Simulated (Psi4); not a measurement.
# C4H6 (SMILES C=C1CC1) at OMP2/def2-SVP (density fitting for correlation)

Aim: the vertical ionisation energy of C4H6 at OMP2/def2-SVP (density fitting for correlation), from 2 runs. 

The calculation is run with Psi4 1.11.

1 further run of the same task is left out (set aside as unsound or not needed).

## 1. The structure to begin with

C4H6 has 10 atoms, charge 0, and is taken as a singlet. SMILES: `C=C1CC1`. The coordinates come from a PBE0-D4/def2-TZVP relaxation.

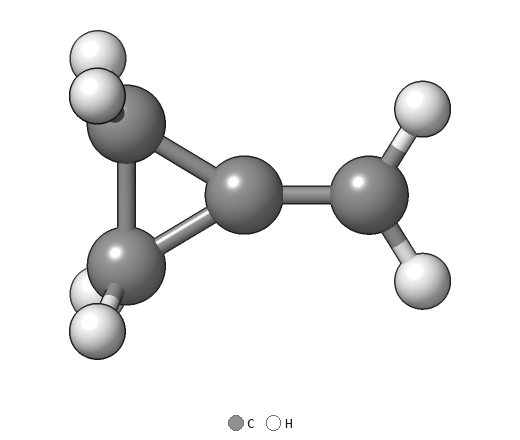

Viewed from a chosen angle; carbon grey, hydrogen white.

## 2. A single-point energy at OMP2/def2-SVP (density fitting for correlation)

Input file calc.inp:

```
memory 2200 mb

molecule mol {
  0 1
  C     -1.246550     0.749310    -0.827290
  C     -0.267200     0.160900    -0.177320
  C      0.559730    -1.024530     0.014480
  C      0.756050     0.233700     0.858730
  H     -1.784520     0.237140    -1.617880
  H     -1.546990     1.765000    -0.593050
  H      0.122140    -1.892780     0.496620
  H      1.316520    -1.257730    -0.727620
  H      1.642590     0.831980     0.674530
  H      0.448240     0.197000     1.898790
  units angstrom
  symmetry c1
}

set {
  basis def2-SVP
  puream true
  e_convergence 1e-09
  d_convergence 1e-08
  scf_type pk
  num_frozen_docc 4
}

e_tot, wfn = energy('omp2', return_wfn=True)
print_variables()
```

Started as:

```bash
$ psi4 -n 1 calc.inp calc.out
```

calc.out:

```text
[...]
  Running in c1 symmetry.
[...]
  Nuclear repulsion =  109.841328026257159
[...]
  Multiplicity = 1
[...]
  Nalpha       = 15
  Nbeta        = 15
[...]
    Number of basis functions: 86
[...]
   @RHF iter   1:  -154.68674170804042   -3.50057e-01   4.14428e-03 ADIIS/DIIS
[...]
   @RHF iter  11:  -154.77784988832573   -2.26237e-11   4.96909e-09 DIIS
[...]
    Orbital Energies [Eh]
    ---------------------
    Doubly Occupied:
       1A    -11.242781     2A    -11.237330     3A    -11.236843
       4A    -11.228531     5A     -1.147489     6A     -0.967222
       7A     -0.825160     8A     -0.723918     9A     -0.649010
      10A     -0.641479    11A     -0.597315    12A     -0.522160
      13A     -0.441902    14A     -0.425082    15A     -0.364319
[...]
  @RHF Final Energy:  -154.77784988832573
   => Energetics <=
    Nuclear Repulsion Energy =            109.8413280262571590
    One-Electron Energy =                -424.7372753692258129
    Two-Electron Energy =                 160.1180974546429354
    Total Energy =                       -154.7778498883257328
[...]
 Multipole Moments:
 ------------------------------------------------------------------------------------
     Multipole            Electronic (a.u.)      Nuclear  (a.u.)        Total (a.u.)
 ------------------------------------------------------------------------------------
 L = 1.  Multiply by 2.5417464519 to convert [e a0] to [Debye]
 Dipole X            :         -0.3035752            0.4120741            0.1084990
 Dipole Y            :          0.1832206           -0.2484925           -0.0652719
 Dipole Z            :         -0.2014008            0.2734950            0.0720941
 Magnitude           :                                                    0.1457052
[...]
	Warning: cc_lambda option is changed to TRUE
	For this residual convergence, default PCG convergence is:     1.00e-07
[...]
	DF-MP2 Total Energy (a.u.)         :  -155.31720022819036
[...]
	DF-MP2 Total Energy (a.u.)         :  -155.32220218111860
[...]
	DF-OMP2 Total Energy (a.u.)        :  -155.32220218112136
[...]
```

It took 19 s on 1 thread of Intel Xeon Platinum 8259CL at 2.50GHz (Skylake/Cascade Lake), shared host; peak memory 0.29 GiB.

## 3. The doublet cation, same level

Input file job.dat:

```
memory 2200 mb

molecule {
  1 2
  C
  C 1 1.314463
  C 2 1.458028 1 148.38186
  C 2 1.457992 1 148.42113 3 -179.97703
  H 1 1.084787 2 121.23259 4 -179.99495
  H 1 1.084785 5 117.52188 2 -179.99236
  H 3 1.085266 2 118.69947 1 -73.37819
  H 3 1.085277 7 114.39593 2 -148.15507
  H 4 1.085275 2 118.69993 1 -73.4053
  H 4 1.085274 9 114.39247 2 -148.15121
  symmetry c1
  no_reorient
  no_com
}

set {
  basis           def2-SVP
  reference       uhf
  puream          true
  e_convergence   1e-09
  d_convergence   1e-08
  scf_type        pk
  num_frozen_docc 4
  maxiter         100
}

E, wfn = energy("omp2", return_wfn=True)
```

Started as:

```bash
$ psi4 job.dat job.out -n 1
```

job.out:

```text
[...]
  Running in c1 symmetry.
[...]
  Nuclear repulsion =  109.841319143534520
[...]
  Multiplicity = 2
[...]
  Nalpha       = 15
  Nbeta        = 14
[...]
    Number of basis functions: 86
[...]
   @UHF iter   1:  -154.38960702029502   -5.29231e-02   3.48016e-03 ADIIS/DIIS
[...]
   @UHF iter  16:  -154.46902529848197   -9.23706e-12   5.42560e-09 DIIS
[...]
   @S^2 Observed:                7.548435222E-01
[...]
    Orbital Energies [Eh]
    ---------------------
    Alpha Occupied:
       1A    -11.561855     2A    -11.549343     3A    -11.463166
       4A    -11.462612     5A     -1.423182     6A     -1.286097
       7A     -1.053718     8A     -0.987505     9A     -0.906426
      10A     -0.886383    11A     -0.886161    12A     -0.738729
      13A     -0.702521    14A     -0.687515    15A     -0.673539
    Alpha Virtual:
      16A     -0.132413    17A      0.012226    18A      0.023828
      19A      0.029358    20A      0.063082    21A      0.067522
      22A      0.125298    23A      0.130417    24A      0.174175
      25A      0.213742    26A      0.233495    27A      0.262136
[...]
  @UHF Final Energy:  -154.46902529848197
   => Energetics <=
    Nuclear Repulsion Energy =            109.8413191435345198
    One-Electron Energy =                -416.9706810058373776
    Two-Electron Energy =                 152.6603365638208913
    Total Energy =                       -154.4690252984819665
  UHF NO Occupations:
  HONO-2 :   13  A 1.9995225
  HONO-1 :   14  A 1.9988614
[...]
 Multipole Moments:
 ------------------------------------------------------------------------------------
     Multipole            Electronic (a.u.)      Nuclear  (a.u.)        Total (a.u.)
 ------------------------------------------------------------------------------------
 L = 1.  Multiply by 2.5417464519 to convert [e a0] to [Debye]
 Dipole X            :          0.0003466           -0.0003255            0.0000211
 Dipole Y            :          0.0008726           -0.0007444            0.0001282
 Dipole Z            :         -1.3834241            0.5534917           -0.8299324
 Magnitude           :                                                    0.8299325
[...]
	Warning: cc_lambda option is changed to TRUE
	For this residual convergence, default PCG convergence is:     1.00e-07
[...]
	DF-SCS-MP2 Total Energy (a.u.)     :  -154.95424085267254
	DF-SOS-MP2 Total Energy (a.u.)     :  -154.95356517582371
[...]
	DF-SCS-OMP2 Total Energy (a.u.)    :  -154.95874247119244
	DF-SOS-OMP2 Total Energy (a.u.)    :  -154.91908403284336
	DF-SCS(N)-OMP2 Total Energy (a.u.) :  -154.67115963726314
[...]
	DF-OMP2 Total Energy (a.u.)        :  -154.96183918956180
[...]
```

Run time: 44 s. Hardware: 1 thread of Intel Xeon Platinum 8259CL at 2.50GHz (Skylake/Cascade Lake), shared host; peak memory 0.29 GiB.

## 4. What came out

Level: OMP2/def2-SVP (density fitting for correlation), 4 core orbitals frozen.

| quantity | value |
| --- | --- |
| singlet C4H6: total energy | -155.32220 Eh |
| singlet C4H6: HOMO energy (Hartree–Fock orbitals) | -9.91 eV |
| singlet C4H6: LUMO energy (Hartree–Fock orbitals) | 4.23 eV |
| singlet C4H6: HOMO–LUMO gap (Hartree–Fock orbitals) | 14.14 eV |
| singlet C4H6: correlation energy (4 core orbitals frozen) | -544.4 mEh |
| doublet cation: total energy | -154.96184 Eh |
| doublet cation: HOMO energy (Hartree–Fock orbitals) (highest over α and β) | -18.30 eV |
| doublet cation: LUMO energy (Hartree–Fock orbitals) (lowest over α and β) | -6.99 eV |
| doublet cation: correlation energy (4 core orbitals frozen) | -492.8 mEh |
| doublet cation: ⟨S²⟩ of the reference determinant | 0.755 |
| vertical ionisation energy (to the doublet cation) | 9.806 eV |

**Reading.** Removing an electron at fixed nuclei costs 9.81 eV (226 kcal/mol).
